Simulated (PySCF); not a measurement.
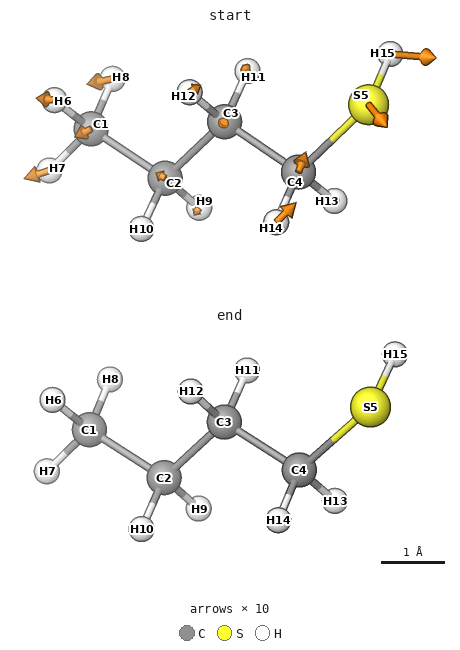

The structure of C₄H₁₀S before (top) and after (bottom) a relaxation, at one scale. The orange arrows give the displacements, magnified 10 times.

Style: ball-and-stick. Shown at a tilt.

The start comes from MMFF94s.

These are results of PBE0-D3(BJ)/def2-SVP geometry optimisation, gas phase (PySCF), not measurements. 

> Summarise the run.

The atom that moves furthest after the best rigid fit is H15 (0.10 Å). By element the largest moves are H 0.10 Å, S 0.07 Å, C 0.04 Å. Some distances before and after: S5–H15 1.341 → 1.351 Å, C2–H10 1.096 → 1.105 Å, C3–H11 1.097 → 1.105 Å, C1–H6 1.095 → 1.102 Å. Among the angles between lasting bonds that change: S5–C4–H14 108.3° → 104.2°, C3–C4–S5 110.7° → 114.5°, C2–C3–C4 110.9° → 113.0°. Over 3 geometry steps the energy falls by 0.053 eV. The run took 22 s on 1 thread of Arm Neoverse V2 (shared host).
